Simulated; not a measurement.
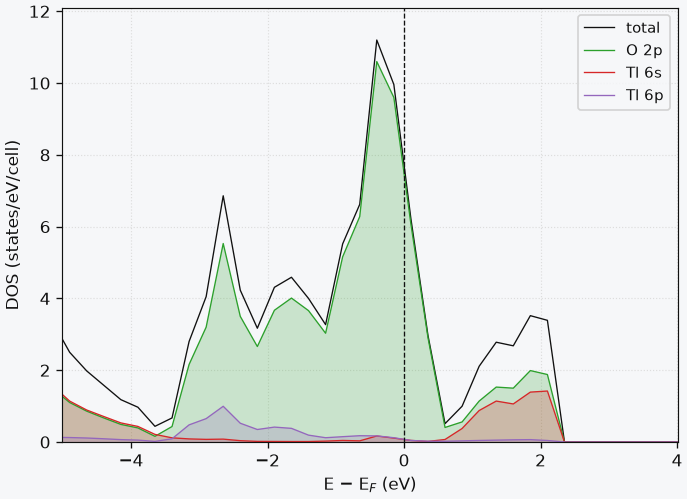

Density of states. Energies are counted from the Fermi level. The partial curves are projected on Löwdin-orthogonalised atomic shells.

System: TlO₂, space group P6_3/mmc (No. 194), 6 atoms in the cell.

```
O Tl
1.0
     2.13545    3.69870    0.00000
    -2.13545    3.69870    0.00000
     0.00000    0.00000    5.35936
O Tl
4 2
Direct
  0.00000 0.00000 0.00000
  0.00000 0.00000 0.50000
  0.33330 0.33340 0.75000
  0.66660 0.66670 0.25000
  0.33330 0.33340 0.25000
  0.66660 0.66670 0.75000
```

Computed with an electronic-structure code: DFT with PBEsol, PAW plane waves, no spin polarisation, 9×9×6 k mesh, 420 eV cutoff, Fermi-Dirac smearing of 0.01 eV.

Metal or insulator, and how many states lie at the Fermi level?

It is a metal. The density of states at the Fermi level isn't well fixed here: it changes fast, and within 0.3 eV it runs from 3.6 to 11 per eV and cell.

Where is the tallest peak in the window, and which states make it?

The tallest peak in the window is at −0.4 eV; by projected weight it is O 2p almost alone.

What carries the states at the Fermi level?

By projected weight, the states within 0.3 eV of the Fermi level are O 2p almost alone.

The structure was built from a prototype or by substitution, so it need not be a known phase. The cell is at −19 GPa in this functional. Spin-orbit coupling is left out, which matters for Tl. The run has no spin polarisation, and a density of states this high at the Fermi level may favour a magnetic state.

The run behind this (6 atoms in its input) took 44 s of wall time on one thread (processor not recorded). The program was a development build.
